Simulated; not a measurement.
## Electronic structure of BBrGeH₄O (SMILES [GeH3][O]BBr) in real space

```yaml
atoms:
  - { symbol: B, position_ang: [-0.0492, -1.6710, 1.1934] }
  - { symbol: Br, position_ang: [-1.0097, -3.1282, 0.2945] }
  - { symbol: Ge, position_ang: [0.8090, -0.5674, -1.3088] }
  - { symbol: O, position_ang: [0.6087, -0.7517, 0.4992] }
  - { symbol: H, position_ang: [-0.5877, -0.3761, -1.9158] }
  - { symbol: H, position_ang: [1.6767, 0.6929, -1.4233] }
  - { symbol: H, position_ang: [1.5237, -1.8220, -1.8293] }
  - { symbol: H, position_ang: [-0.0890, -1.6569, 2.3949] }
```

Geometry: B3LYP-D3(BJ)/def2-SVP.

Computed with an electronic-structure code, isolated molecule in a Gaussian basis; Kohn-Sham density functional theory, functional PBE0.

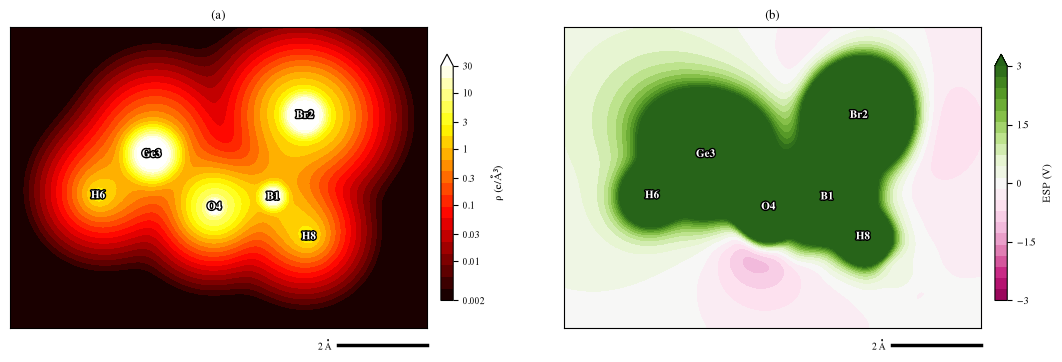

Figure 1. (a) electron density; (b) molecular electrostatic potential on the plane of atoms B1, O4 and Ge3.

Question: Describe what can be read from this map.

Answer: The section cuts through B, Br, Ge, O and H sites. B–O (1.33 Å): ρ at the midpoint is about 2.3 e/Å³. Ge–O (1.83 Å): ρ at the midpoint is about 0.86 e/Å³. B–Br (1.96 Å): ρ at the midpoint is about 1 e/Å³, with its minimum of 0.82 e/Å³ about 0.6 Å from B. B–H (1.20 Å): the density is about 1.3 e/Å³ at the midpoint. Ge–H (1.53 Å): ρ at the midpoint is about 1.1 e/Å³. In this plane, outside the dense part of the molecule, the potential is most negative (−1.1 V) near O4.

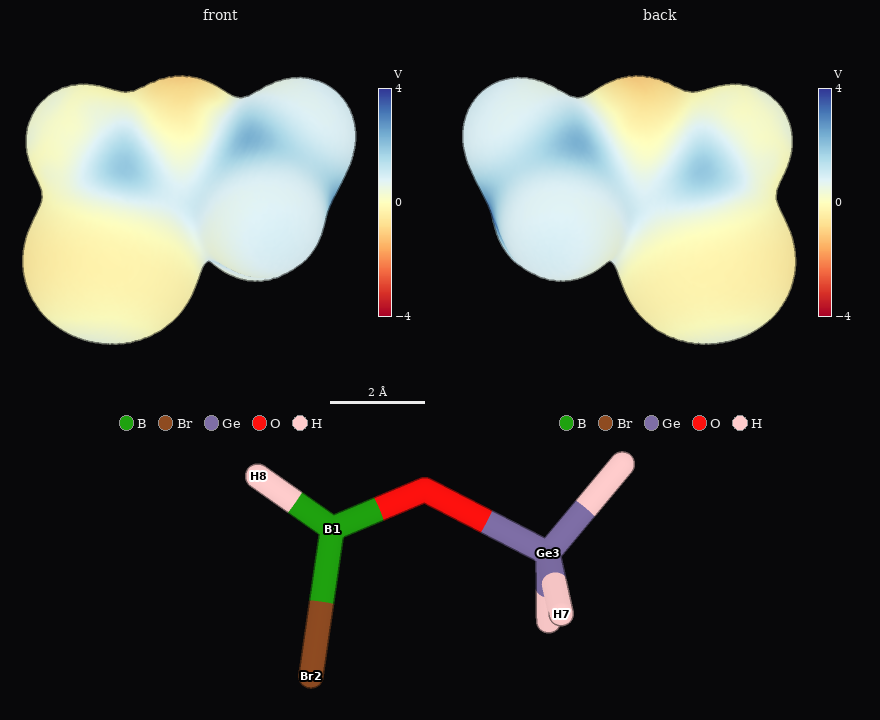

Figure 2. The molecular electrostatic potential painted on the density surface at 0.004 e/bohr³, seen from the front and from behind; the colour scale runs from red (negative) to blue (positive). The bare structure is drawn below in the same view.

Question: Which sites attract a positive test charge, and which a negative one?

Answer: A positive charge is drawn to the negative regions and a negative charge to the positive ones. The most negative region (about −1.0 V) lies over O4, the most positive (about +2.9 V) over Ge3. Br2 shows a σ-hole: about +0.5 V at the tip opposite its bond, against about −0.3 V on its flanks. O4 is a likely acceptor of a hydrogen bond.

Question: How polar is the molecule by this calculation?

Answer: Its dipole moment is 2.28 D.

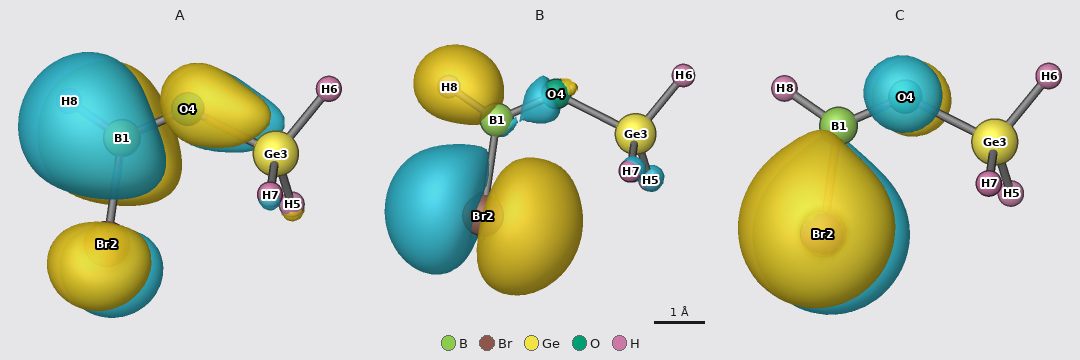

Figure 3. Three frontier orbitals at ±0.08 Å⁻³ᐟ² (yellow and cyan are the two phases), in no order.

Question: Which picture is the HOMO−1, the HOMO and the LUMO?

Answer: C is the HOMO−1 (−8.57 eV). Its weight (Hirshfeld) is mainly on Br2 (about 85 %) and O4 (about 5 %); largely a lone pair of Br2. B is the HOMO (−8.25 eV). It lies mainly on Br2 (about 85 %) and B1 (about 5 %); largely a lone pair of Br2. A is the LUMO (−0.52 eV). It lies mainly on B1 (about 55 %), Br2 (about 20 %), O4 (about 15 %) and H8 (about 10 %).

Question: What is the HOMO–LUMO gap?

Answer: 7.73 eV between the orbital energies.

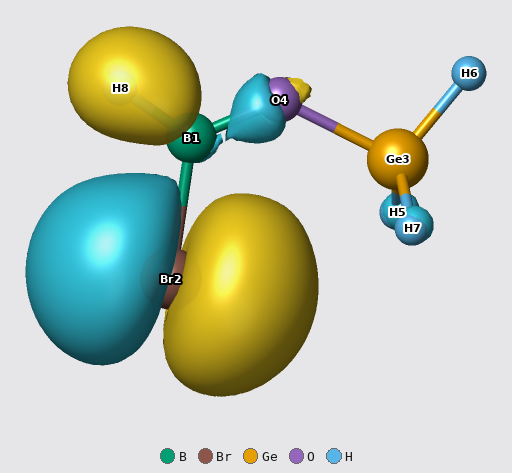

Figure 4. One frontier orbital at ±0.08 Å⁻³ᐟ² (yellow and cyan are the two phases), seen across its widest extent.

Question: Which orbital is it: HOMO or LUMO?

Answer: The HOMO, at −8.25 eV. Its weight (Hirshfeld) is mainly on Br2 (about 85 %) and B1 (about 5 %); largely a lone pair of Br2.

Timing: the run behind this (8 atoms in its input) took 30 s of wall time on 2 threads of Intel Xeon at 2.5 GHz (Skylake/Cascade Lake). The command was `dft run input.yaml --threads 2 --pin off --max-ram 4350MiB --events-out events.jsonl --progress --plain --runs-dir runs`. The host was shared, and the program was a development build.
